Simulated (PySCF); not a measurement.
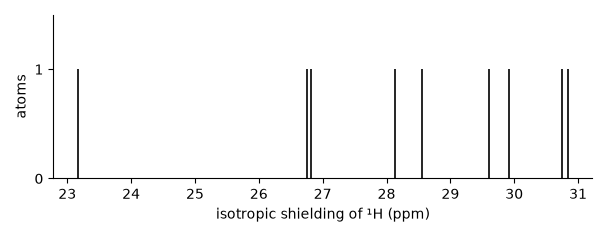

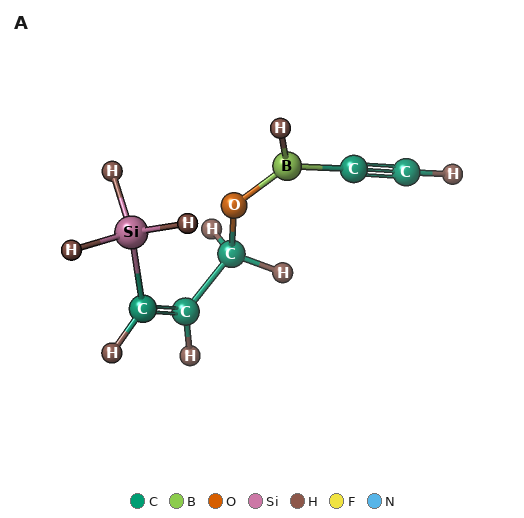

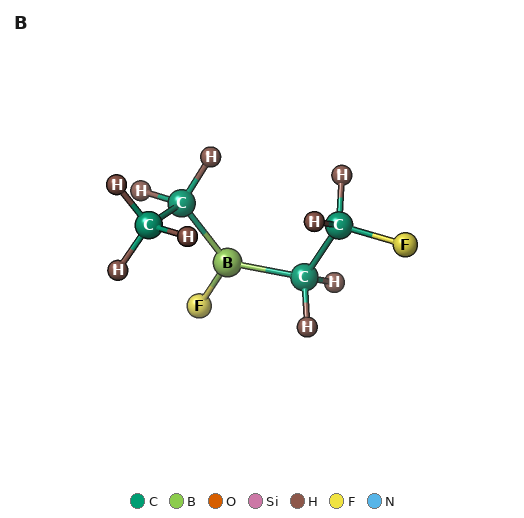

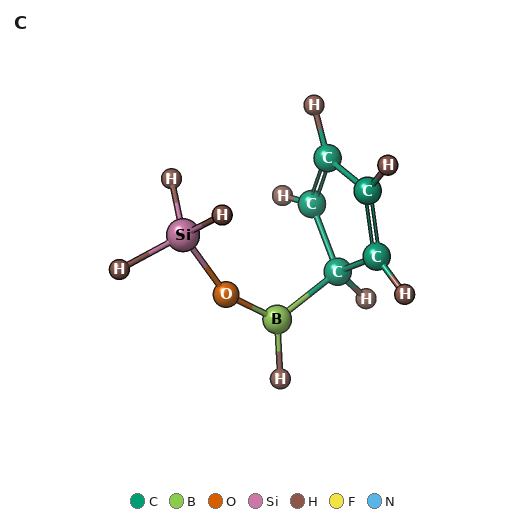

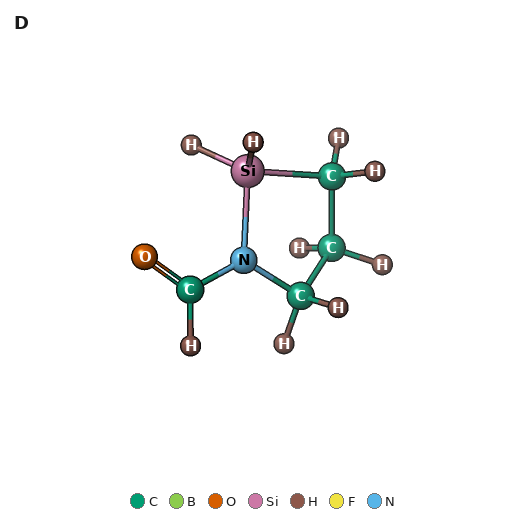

The sticks are computed shieldings of one of the molecules, for one fixed geometry (GFN2-xTB) with near-equal lines merged to their mean. Low shielding means a high chemical shift. Method: GIAO PBE0/pcSseg-1 NMR shielding, non-relativistic, gas phase (PySCF 2.14.0).

Question: Match the spectrum to a structure.

Answer: D, `O=CN1CCC[SiH2]1`. Its 9 H atoms give lines at 23.16, 26.75, 26.82, 28.13, 28.56, 29.61, 29.92, 30.75, 30.84 ppm.

The geometry is semi-empirical. Around B, Si such bond lengths and angles can be off by a tenth of an ångström or more and by several degrees, and values that hang on the shape move with them.

Timing: 4 timed runs behind this (PBE0/pcSseg-1 NMR shielding; inputs of 16 to 17 atoms) took 16 to 38 s of wall time each, on one thread of Arm Neoverse V1 or Arm Neoverse V2. The hosts were shared with other jobs.
